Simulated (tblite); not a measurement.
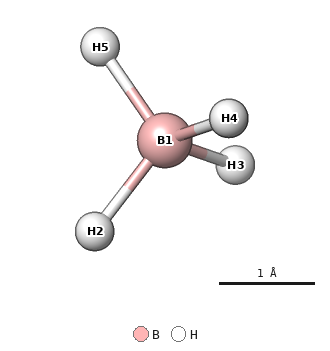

Fig. 1: The starting structure (ball-and-stick view, seen at a tilt; atoms are numbered from 1 in the order of the input).

# Run report: BH4 (charge −1), molecular dynamics

BH4 (borohydride), charge −1, SMILES [BH4-], computed with GFN2-xTB Langevin dynamics, gas phase (tblite 0.8.0).

### Input file
```
{"job": {"dt": 1.5, "steps": 8000, "equilibration": 400, "friction": 0.005, "h_mass": 4.0, "temperature": 500, "xc": "GFN2-xTB", "basis": "xTB", "kind": "md"}, "charge": -1, "multiplicity": 1}
B      0.006930     0.002270    -0.013699
H      0.006881     0.282313     1.182618
H      1.058109    -0.564838    -0.301803
H     -0.097036     1.031995    -0.675755
H     -0.940396    -0.740330    -0.260102
```

The first line tells a small driver script what to run in tblite; the rest is the geometry in Å.

Run as:
```bash
OMP_NUM_THREADS=1 python <driver script> task.json out
```

### The program's output
```
t/fs     T/K   E - E0/eV
     0.0    464.3    -0.0000
   525.0    653.1     0.4719
  1050.0    246.6     0.2893
  1575.0    474.4     0.1831
  2100.0    617.0     0.1336
  2625.0    693.6     0.2270
  3150.0    585.0     0.1568
  3675.0    583.1     0.1210
  4200.0    408.3     0.2297
  4725.0    370.4     0.1985
  5250.0    565.4     0.1770
  5775.0    419.4     0.2950
  6300.0    389.4     0.2649
  6825.0    201.6     0.1487
  7350.0    553.6     0.0815
  7875.0    538.6     0.2551
  8400.0    636.1     0.1557
  8925.0    487.4     0.1304
  9450.0    247.1     0.3685
  9975.0    577.9     0.1769
 10500.0    521.1     0.1810
 11025.0    561.8     0.1100
 11550.0    769.3     0.1756
 12075.0    662.7     0.3181
 12600.0    235.2     0.0847
```

### Trajectory as extended XYZ (Å, eV, eV/Å), 25 frames, from step=0 to step=8400
```
5
Properties=species:S:1:pos:R:3:forces:R:3 step=0 time_fs=0.0 energy=-93.85832 temperature=464.3
B     0.0069    0.0023   -0.0137    0.0000   0.0000   0.0000
H     0.0069    0.2823    1.1826    0.0010   0.0010   0.0000
H     1.0581   -0.5648   -0.3018    0.0000  -0.0020   0.0010
H    -0.0970    1.0320   -0.6758   -0.0010   0.0020   0.0010
H    -0.9404   -0.7403   -0.2601    0.0000  -0.0010  -0.0010
5
Properties=species:S:1:pos:R:3:forces:R:3 step=350 time_fs=525.0 energy=-93.38642 temperature=653.1
B     1.7174    0.8845   -0.4122    0.5580  -0.0350   2.2890
H     1.3664    0.8240    0.9003    0.5990   0.1870  -0.7130
H     2.3472   -0.2748   -0.5487   -0.5440   1.3430  -0.4400
H     2.4597    2.0107   -0.5222   -0.6570  -1.3920  -0.1670
H     0.6195    0.9916   -0.8520    0.0450  -0.1030  -0.9690
5
Properties=species:S:1:pos:R:3:forces:R:3 step=700 time_fs=1050.0 energy=-93.56900 temperature=246.6
B    -0.4117    1.3817    1.2298   -0.2810  -2.4740   0.2470
H     0.1985    0.5529    0.3592   -0.1300   1.1820   0.6450
H     0.2631    2.0158    1.9740    0.5720   0.4370  -0.3050
H    -0.9158    0.4532    2.0631   -0.1080   0.7340  -0.6030
H    -1.2919    1.9799    0.6722   -0.0530   0.1210   0.0150
5
Properties=species:S:1:pos:R:3:forces:R:3 step=1050 time_fs=1575.0 energy=-93.67518 temperature=474.4
B    -1.5751    3.0725    1.6244    0.7830  -1.1550   0.3370
H    -1.3419    2.1633    0.6561   -0.3710   0.7360   0.9610
H    -2.4523    3.7964    1.3821   -1.0470   0.3940  -0.4940
H    -0.5975    3.7597    1.7515    0.5620   0.0890  -0.0510
H    -1.7914    2.5449    2.7740    0.0740  -0.0640  -0.7520
5
Properties=species:S:1:pos:R:3:forces:R:3 step=1400 time_fs=2100.0 energy=-93.72468 temperature=617.0
B    -1.2768    3.1449    1.2375   -0.5220   0.2930   0.9060
H    -1.5844    2.9098    2.4727    0.6220   0.1900  -0.4970
H    -2.3826    3.2495    0.7375   -0.0380   0.5610  -0.3830
H    -0.8010    2.1738    0.7489    0.5670  -0.4790  -0.1040
H    -0.5111    4.1625    1.1173   -0.6290  -0.5660   0.0770
5
Properties=species:S:1:pos:R:3:forces:R:3 step=1750 time_fs=2625.0 energy=-93.63130 temperature=693.6
B    -0.9463    2.4761   -2.3405   -0.4150  -0.6500   1.6080
H    -0.2517    3.4550   -2.3974   -0.0430   0.3100  -0.0360
H    -1.7062    2.4985   -1.2436    0.8530   0.1480  -0.3810
H    -0.1482    1.4571   -2.1909   -0.8210   0.5170  -0.5050
H    -1.8271    2.4489   -3.1627    0.4260  -0.3260  -0.6860
5
Properties=species:S:1:pos:R:3:forces:R:3 step=2100 time_fs=3150.0 energy=-93.70151 temperature=585.0
B    -0.6194    2.7948   -7.1644    1.5340   0.6730   0.8180
H    -0.8923    3.6228   -6.2791   -0.1520  -0.0320  -0.2080
H    -1.3942    2.8778   -8.0736   -0.0550  -0.2700  -0.1630
H    -0.5005    1.7151   -6.5770   -0.2480   0.0030  -0.4920
H     0.6396    3.1558   -7.5457   -1.0790  -0.3740   0.0450
5
Properties=species:S:1:pos:R:3:forces:R:3 step=2450 time_fs=3675.0 energy=-93.73728 temperature=583.1
B    -0.7636    4.0849   -9.1876   -1.1020   1.7310   0.0570
H    -1.6730    3.9657   -8.3184    0.4710  -0.0560  -0.2260
H    -1.3538    4.4334  -10.2683    0.3370   0.1400   0.4720
H    -0.2204    3.1087   -9.4166    0.7630  -1.5490  -0.0700
H     0.0735    4.9625   -8.8106   -0.4690  -0.2660  -0.2330
5
Properties=species:S:1:pos:R:3:forces:R:3 step=2800 time_fs=4200.0 energy=-93.62858 temperature=408.3
B     0.5693    3.8976  -10.6793    0.2760   0.3100   1.5930
H    -0.3243    3.1245  -10.9218    0.2750  -0.4100  -0.2310
H     0.7981    4.6426  -11.5946   -0.2510   0.3730  -0.0290
H     1.7029    3.4136  -10.3297   -0.8350  -0.1510  -0.2160
H     0.0943    4.5210   -9.5329    0.5350  -0.1220  -1.1180
5
Properties=species:S:1:pos:R:3:forces:R:3 step=3150 time_fs=4725.0 energy=-93.65979 temperature=370.4
B     3.5027    5.1002   -9.0631   -1.1190  -1.6650  -1.7650
H     4.1214    4.2857   -9.7964    0.3630   0.3450   0.2810
H     2.2982    4.9586   -9.6160    0.5190   0.4110   0.7720
H     3.8809    6.1831   -9.1749    0.4270   1.2120  -0.2330
H     3.5377    4.7195   -7.9595   -0.1900  -0.3030   0.9460
5
Properties=species:S:1:pos:R:3:forces:R:3 step=3500 time_fs=5250.0 energy=-93.68135 temperature=565.4
B     5.4054    4.5939   -6.9478    0.4970   0.6650   0.6200
H     5.6101    3.4911   -7.3131    0.2920  -0.5680  -1.0570
H     4.2558    4.7116   -6.7478   -1.2090   0.2110  -0.0500
H     5.8167    5.5894   -7.6197    0.0210  -0.7440   0.0750
H     5.9101    4.5900   -5.8399    0.3990   0.4360   0.4110
5
Properties=species:S:1:pos:R:3:forces:R:3 step=3850 time_fs=5775.0 energy=-93.56331 temperature=419.4
B     6.5626    5.2425   -8.0603   -1.3510  -1.3370  -1.8780
H     6.2735    5.1341   -6.9727   -0.1870   0.3110   2.1790
H     6.9310    4.1168   -8.4216    0.4800   0.1200  -0.2250
H     7.1843    6.1300   -8.4256    1.5310   1.0470  -0.0040
H     5.5034    5.4211   -8.6881   -0.4720  -0.1400  -0.0720
5
Properties=species:S:1:pos:R:3:forces:R:3 step=4200 time_fs=6300.0 energy=-93.59341 temperature=389.4
B     4.9187    4.8620   -9.9985    0.6260  -0.6670  -0.8090
H     5.1425    5.7104  -10.9606   -0.4870  -0.9400   0.3340
H     5.8529    3.9911   -9.9259   -0.3130   0.4870  -0.2290
H     3.8657    4.2506   -9.9103   -0.2460  -0.0300  -0.9360
H     4.9093    5.4687   -9.0308    0.4200   1.1500   1.6390
5
Properties=species:S:1:pos:R:3:forces:R:3 step=4550 time_fs=6825.0 energy=-93.70962 temperature=201.6
B     4.9930    3.6621   -8.9752    0.6180  -0.3090  -0.2260
H     4.0488    2.8771   -8.9035    0.2390  -0.2060  -0.5040
H     6.0671    3.2977   -9.5343   -0.6380  -0.4550  -0.2680
H     5.3559    3.8336   -7.8690    0.1000   0.4950   1.1450
H     4.6752    4.6896   -9.4969   -0.3190   0.4760  -0.1470
5
Properties=species:S:1:pos:R:3:forces:R:3 step=4900 time_fs=7350.0 energy=-93.77679 temperature=553.6
B     4.7096    2.7311   -7.7826    0.4920   0.6940  -0.2640
H     4.2523    3.8375   -8.3135    0.1860  -0.7490   0.6190
H     5.9497    2.7345   -7.9502   -0.2220   0.1280   0.1740
H     4.3009    1.7994   -8.4154   -0.3790  -0.3090  -0.1300
H     4.4628    2.5980   -6.5709   -0.0780   0.2370  -0.3990
5
Properties=species:S:1:pos:R:3:forces:R:3 step=5250 time_fs=7875.0 energy=-93.60324 temperature=538.6
B     5.6994    1.1214  -10.4706   -0.7740  -0.4880  -2.1370
H     4.5418    1.3561  -10.1699    0.2360   0.8590   0.5440
H     6.3467    2.0223  -11.1338   -0.6760  -0.3880   0.5650
H     5.4008    0.1670  -11.3185    0.7530   0.2610   0.1530
H     6.3594    0.6621   -9.6314    0.4610  -0.2430   0.8750
5
Properties=species:S:1:pos:R:3:forces:R:3 step=5600 time_fs=8400.0 energy=-93.70264 temperature=636.1
B     2.1951   -1.0349  -12.4553   -0.9220   1.8430  -0.4720
H     2.9304   -0.3057  -11.7719   -0.1960  -0.3670   0.1030
H     2.3424   -0.6133  -13.6619   -0.2400  -0.3910   0.5380
H     0.9630   -0.9075  -12.0984    0.5620   0.3930  -0.2190
H     2.3696   -2.1610  -12.3583    0.7960  -1.4780   0.0500
5
Properties=species:S:1:pos:R:3:forces:R:3 step=5950 time_fs=8925.0 energy=-93.72787 temperature=487.4
B     2.0204   -0.9806  -12.6006    1.0230   0.4460  -0.0320
H     1.2046   -0.1882  -12.0597    0.4200  -0.6060   0.0650
H     2.9608   -0.2673  -13.1305   -0.6570  -0.2840   0.0340
H     1.4909   -1.6719  -13.4209   -0.3360   0.0430  -0.5100
H     2.6552   -1.7854  -11.8901   -0.4510   0.4010   0.4420
5
Properties=species:S:1:pos:R:3:forces:R:3 step=6300 time_fs=9450.0 energy=-93.48981 temperature=247.1
B     1.6252   -0.6886  -11.4882    0.3420   0.5710  -0.7960
H     2.5463   -0.3094  -10.7402   -0.2960   0.1810  -0.4640
H     2.1460   -1.1833  -12.6400   -0.5070   1.0280   0.7910
H     0.6339    0.2787  -11.6062    1.2110  -0.9470  -0.1690
H     1.1656   -1.6388  -11.0079   -0.7510  -0.8330   0.6380
5
Properties=species:S:1:pos:R:3:forces:R:3 step=6650 time_fs=9975.0 energy=-93.68143 temperature=577.9
B     0.0688    0.3845   -8.6184   -0.1440  -0.6960   2.2870
H     0.6778    1.4009   -8.6790    0.4750   0.3330  -0.1200
H    -0.7920    0.5190   -7.6155    0.6060  -0.0830  -0.4680
H     0.8017   -0.6454   -8.3146   -0.3470   0.7610  -0.3140
H    -0.5918    0.1847   -9.5342   -0.5900  -0.3140  -1.3850
5
Properties=species:S:1:pos:R:3:forces:R:3 step=7000 time_fs=10500.0 energy=-93.67731 temperature=521.1
B    -0.4730    0.1800   -9.9636    0.7960  -1.8120   0.0230
H    -1.6234   -0.2272  -10.2532    0.3750   0.6110   0.1980
H    -0.2738    1.2479   -9.5026   -0.5210   0.6200   0.3610
H     0.2797    0.0642  -10.9115   -0.1420   0.1400  -0.6530
H     0.0584   -0.7105   -9.1860   -0.5090   0.4400   0.0710
5
Properties=species:S:1:pos:R:3:forces:R:3 step=7350 time_fs=11025.0 energy=-93.74830 temperature=561.8
B     1.1377   -0.3924   -7.2732   -0.6930   1.1630  -1.6320
H     0.6930    0.7957   -7.4316   -0.1420  -0.3420   0.2670
H     0.2157   -1.1752   -7.4011   -0.0410  -0.1340   0.1900
H     1.7062   -0.4298   -6.2736    0.5990  -0.3060   1.2390
H     1.8937   -0.4907   -8.2288    0.2760  -0.3810  -0.0640
5
Properties=species:S:1:pos:R:3:forces:R:3 step=7700 time_fs=11550.0 energy=-93.68271 temperature=769.3
B     2.7176   -0.8064   -3.3585   -0.5110   1.3620  -0.2520
H     3.0124    0.1430   -4.2244   -0.0900  -0.8660   0.3780
H     2.3135   -0.1996   -2.3949   -0.0180   0.3750   0.5450
H     3.7055   -1.3958   -3.0018    0.0040  -0.4720  -0.3680
H     1.7017   -1.4071   -3.7243    0.6150  -0.3990  -0.3040
5
Properties=species:S:1:pos:R:3:forces:R:3 step=8050 time_fs=12075.0 energy=-93.54018 temperature=662.7
B     4.1214   -3.7305   -1.0022   -0.8120  -0.4800   0.0820
H     5.0891   -4.0357   -1.6411    0.3060   0.1860  -0.3100
H     3.0813   -4.1340   -1.6150    0.3290  -1.1190   0.5880
H     3.7845   -2.6019   -1.0658    0.7970   1.3490   0.3780
H     4.3422   -4.1033    0.2134   -0.6200   0.0640  -0.7380
5
Properties=species:S:1:pos:R:3:forces:R:3 step=8400 time_fs=12600.0 energy=-93.77361 temperature=235.2
B     2.7815   -5.2208    1.5919    0.7460  -0.8030  -0.0130
H     1.7687   -5.0833    2.2540   -0.1830   0.2900  -0.3780
H     3.2861   -4.2385    1.0888   -0.2080   0.4850   0.2990
H     2.6720   -6.0101    0.6396   -0.3980  -0.0940   0.2270
H     3.6093   -5.7379    2.3748    0.0430   0.1220  -0.1350
```

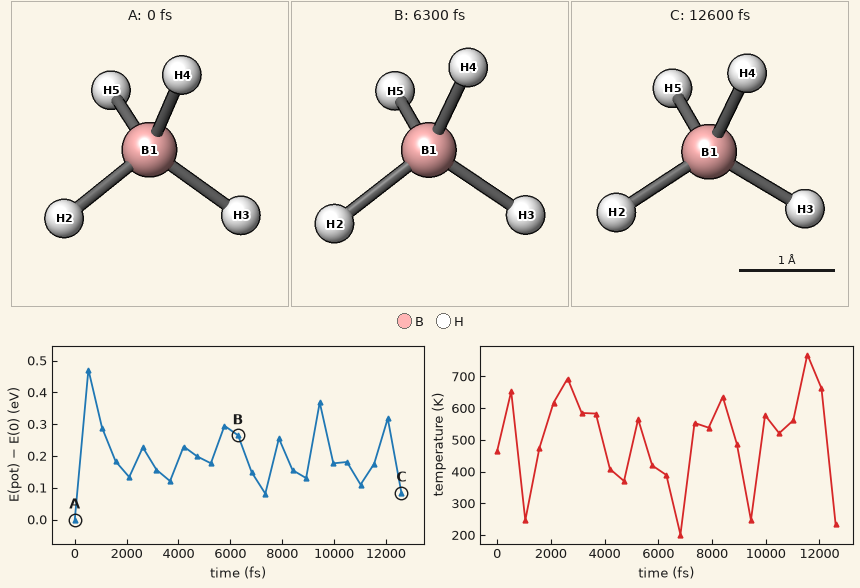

Fig. 2: Frames of the molecular dynamics (ball-and-stick, seen at a tilt) above the curves, on which the letters mark them. The trajectory kept here has 25 frames over 12600 fs. The temperature starts at 464 K, ranges from 202 to 769 K and averages 491 K over the second half. The potential energy ends 0.085 eV above its first value. After an unweighted best fit of the last frame on the first, the root-mean-square displacement is 0.06 Å.

### Summary

| quantity | value |
| --- | --- |
| outcome | finished |
| mean temperature over the second half | 491 K |
| trajectory | 25 frames kept, 12600 fs |
| hardware | 1 CPU thread, shared host |
| wall time | 12 s |
| peak memory | 0.27 GiB |

Hardware used: one thread of Arm Neoverse V1. The machine was shared with other jobs.
